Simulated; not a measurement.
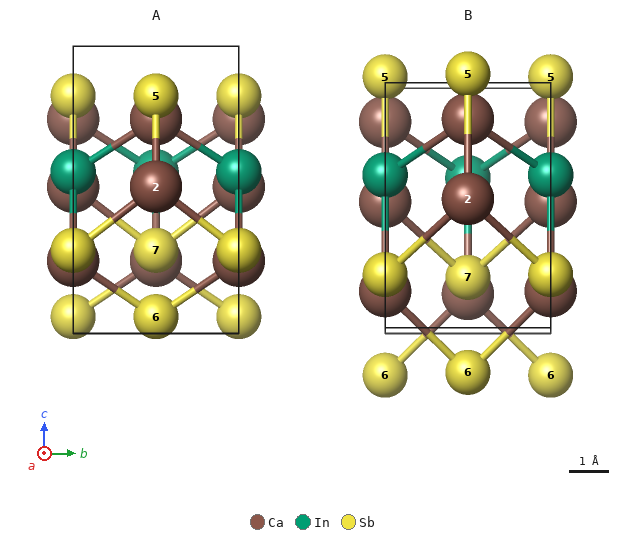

Two geometries of crystalline Ca3InSb3 (built on the In3AsSe3-8 type type), drawn at one scale. One is the start of a relaxation, the other its converged end. The picture is a ball-and-stick view of the conventional cell (2 times the calculation's cell), seen along the a axis. Lengths and directions refer to the drawn axes.

These are results of DFT, PBEsol, plane waves, PAW, not measurements. Set-up: plane-wave cutoff 420 eV; k-point mesh 6 × 6 × 4; occupations fermi dirac; smearing width 0.03 eV; no spin polarisation; cell and atoms relaxed; force threshold 0.01 eV/Å; at most 120 steps.

Q: Which of the two is the end point?

A: Structure B is the relaxed one. After 18 accepted moves (21 points after the start) the energy has fallen by 1414 meV per atom. The largest force component goes from 3.9 to 0.0056 eV/Å. Pressure: 12.36 GPa at the start and −0.02 GPa at the end. The line search rejected the trial step at point 15 of the run. At 2 points the geometry stayed and the basis and grid were re-selected for the new cell (energy shift of 1.8 meV per atom at most each time). The atom that moves furthest relative to the cell is a Sb atom (1.67 Å roughly along [−1 0 −3]). By element the largest moves are Sb 1.67 Å, Ca 1.18 Å, In 0.48 Å. The drawn cell changes as follows: a 14.377 → 16.802 Å (+16.9 %), b 4.279 → 4.275 Å (−0.1 %), c 7.503 → 6.456 Å (−13.9 %), β 98.8° → 100.8°; the volume changes by −0.1 %. Among the contacts that change: Ca–Sb 5.074 → 3.168 Å, Ca–Sb 5.111 → 3.269 Å, Ca–Sb 5.058 → 3.267 Å, Ca–In 5.129 → 3.397 Å. New bonds form, among them: Ca–In (5.13 → 3.40 Å), Ca–Sb (4.98 → 3.26 Å), Ca–Sb (5.06 → 3.27 Å), Ca–Sb (5.07 → 3.17 Å). Among the angles between lasting bonds that change: Sb–Ca–Sb 108.8° → 160.9°, Ca–Sb–Ca 107.2° → 69.5°, Ca–In–Ca 113.2° → 89.5°. The space group stays Cm (No. 8). Cost: 110 s on 4 threads of AMD EPYC 9R45 96-Core Processor (Zen 5), with other jobs on the host, peak memory 0.97 GiB.
